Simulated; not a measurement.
A series of calculations on CH₇BFN

**1. Relaxation**

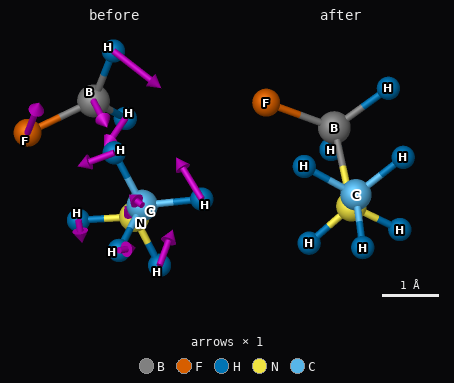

The structure of CH₇BFN before (left) and after (right) a relaxation, at one scale. The purple arrows give the displacements, at their true length.

The picture is a ball-and-stick view, seen from a free direction.

The run was meant to prepare an end point of a later path (reaction) calculation, from a guessed geometry; whether the relaxed structure still is that end point isn't judged here.

Level of theory: RKS PBE/6-31G*. Set-up: no spin polarisation; force threshold 0.03 eV/Å; at most 50 steps.

What changed between the two?

Answer. An H atom moves most after the best rigid fit: 1.09 Å. Largest moves by element: H 1.09 Å, F 0.99 Å, B 0.75 Å, C 0.38 Å, N 0.36 Å. Among the contacts that change: B–N 2.734 → 1.675 Å, B–F 1.338 → 1.407 Å, C–N 1.467 → 1.487 Å, B–H 1.210 → 1.229 Å. New bonds form, among them: B–N (2.73 → 1.67 Å). Among the angles between lasting bonds that change: H–B–H 124.1° → 115.3°, N–C–H 115.3° → 112.2°, F–B–H 117.7° → 114.9°. After 15 accepted moves (17 points after the start) the energy has fallen by 91.7 kJ/mol. The largest force component goes from 0.78 to 0.02 eV/Å. The line search rejected the trial steps at points 13, 15 of the run, counted from 0. Cost: 54 s on 1 thread of Arm Neoverse V1, with other jobs on the host, peak memory 0.15 GiB.

**2. Relaxation**

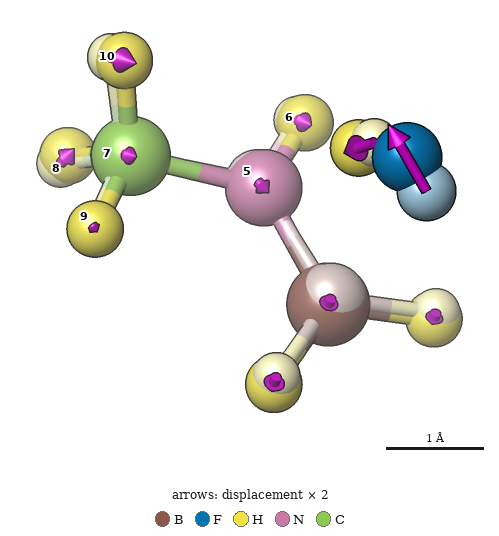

A relaxation of CH₇BFN. The starting structure is drawn faded, the final one solid; purple arrows show the displacements, 2 times their true length. The two geometries are superimposed by the best rigid fit.

Style: ball-and-stick. Shown from a free direction.

The run was meant to prepare an end point of a later path (reaction) calculation, from a guessed geometry; whether the relaxed structure still is that end point isn't judged here.

Method: RKS PBE/6-31G*.

The input:
```yaml
crystal:
  periodic: [false, false, false]
  atoms:
    - { symbol: B, position_ang: [0.163473, -0.561887, -0.104568] }
    - { symbol: F, position_ang: [-0.631905, 0.982574, 1.727523] }
    - { symbol: H, position_ang: [1.243852, -0.034041, -0.125509] }
    - { symbol: H, position_ang: [-0.766882, -0.255072, -0.80094] }
    - { symbol: "N", position_ang: [0.014383, -1.769994, 0.736463] }
    - { symbol: H, position_ang: [-0.851209, -2.308762, 0.677004] }
    - { symbol: C, position_ang: [1.071941, -2.401022, 1.516721] }
    - { symbol: H, position_ang: [1.390298, -3.36418, 1.073432] }
    - { symbol: H, position_ang: [1.941403, -1.726176, 1.536671] }
    - { symbol: H, position_ang: [0.760356, -2.601937, 2.559732] }
    - { symbol: H, position_ang: [-0.631609, 0.057396, 1.884772] }
basis:
  gaussian: { orbitals: "6-31G*" }
hamiltonian:
  xc: pbe
relax:
  f_tol: 0.03
  max_steps: 50
```

Launched with:
```bash
dft run input.yaml --threads 1 --pin off --max-ram 2048MiB --backend cpu --events-out ev --progress --plain --runs-dir out
```

**Describe the change and its energy.**

After 6 geometry steps the energy has fallen by 0.140 eV. Largest force component: 1.9 eV/Å at the start, 0.014 eV/Å at the end. F2 moves most after the best rigid fit: 0.41 Å. By element the largest moves are F 0.41 Å, H 0.26 Å, B 0.11 Å, C 0.10 Å, N 0.09 Å. Among the contacts that change: B1–N5 1.480 → 1.412 Å, F2–H11 0.938 → 0.956 Å, N5–C7 1.458 → 1.465 Å. The run took 22 s on 1 thread of Arm Neoverse V1, with other jobs on the host, peak memory 0.15 GiB.

Limits of the set-up: the start holds two separate molecules, 2.2 Å apart at their closest, whose relative position is a soft coordinate and is computed without a dispersion correction.

**3. Path**

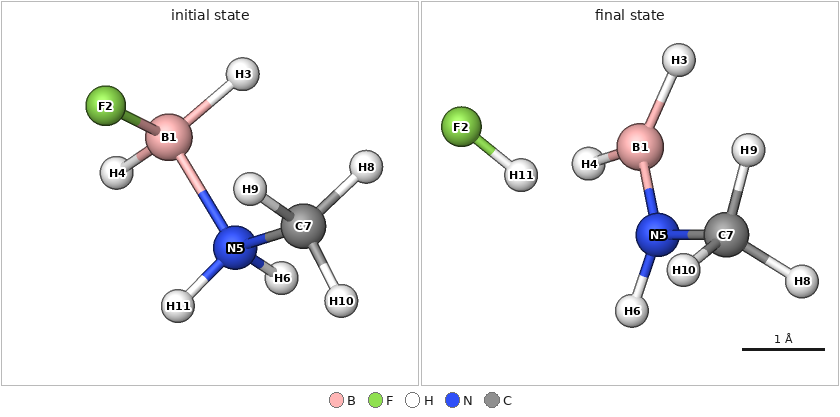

The two relaxed end points of a path for CH$_{7}$BFN. Style: ball-and-stick. Shown from a free direction.

These are results of RKS PBE/6-31G*, not measurements.

Run with 7 movable images; climbing image; force threshold 0.05 eV/Å; iteration limit 60.

Start:
```xyz
11

B     0.1145   -0.2444    0.0716
F     0.4335    0.7225    1.0426
H     1.0512   -0.5821   -0.6488
H    -0.9526   -0.0598   -0.5076
N    -0.1912   -1.6217    0.9743
H    -0.4721   -2.3777    0.3355
C     0.9621   -2.0391    1.8151
H     1.7951   -2.2898    1.1425
H     1.2498   -1.1681    2.4199
H     0.7174   -2.8980    2.4606
H    -1.0036   -1.4250    1.5756
```

End:
```xyz
11

B     0.2255   -0.6384   -0.2150
F    -1.0120    0.6058    1.9330
H     1.2268    0.0262   -0.1635
H    -0.6669   -0.4449   -0.9967
N     0.0980   -1.7220    0.6806
H    -0.7034   -2.3507    0.5863
C     1.1150   -2.2066    1.6170
H     1.5479   -3.1643    1.2761
H     1.9212   -1.4607    1.6762
H     0.6972   -2.3566    2.6283
H    -0.7453   -0.2709    1.6591
```

### Predict the minimum-energy path and its barrier.

Forward barrier 135.5 kJ/mol, backward barrier 19.5 kJ/mol, with image 5 at the top; the reaction energy is +116.0 kJ/mol. Breaking: B1–F2 (1.41 → 1.90 at the top → 2.77 Å), N5–H11 (1.03 → 1.53 at the top → 1.94 Å). Forming: F2–H11 (2.64 → 1.05 at the top → 0.96 Å). The band converged in 20 iterations, with a climbing image at the top.

Energies of the converged images:

```tsv
image	path (Å)	E (kJ/mol)
0	0.00	0.0
1	0.59	2.3
2	1.18	6.4
3	1.77	9.2
4	2.37	45.4
5	2.96	135.5
6	3.37	123.6
7	3.78	117.2
8	4.19	116.0
```

The geometry at the top of the path:

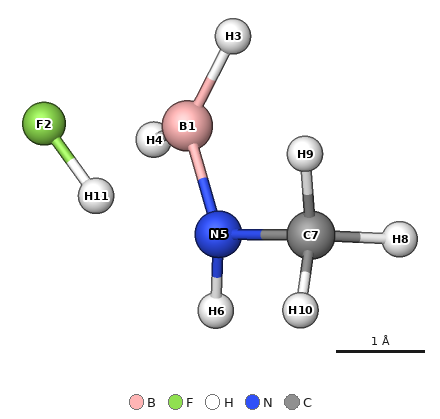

Cost: 5.9 min on 1 thread of Arm Neoverse V1, with other jobs on the host, peak memory 0.12 GiB.
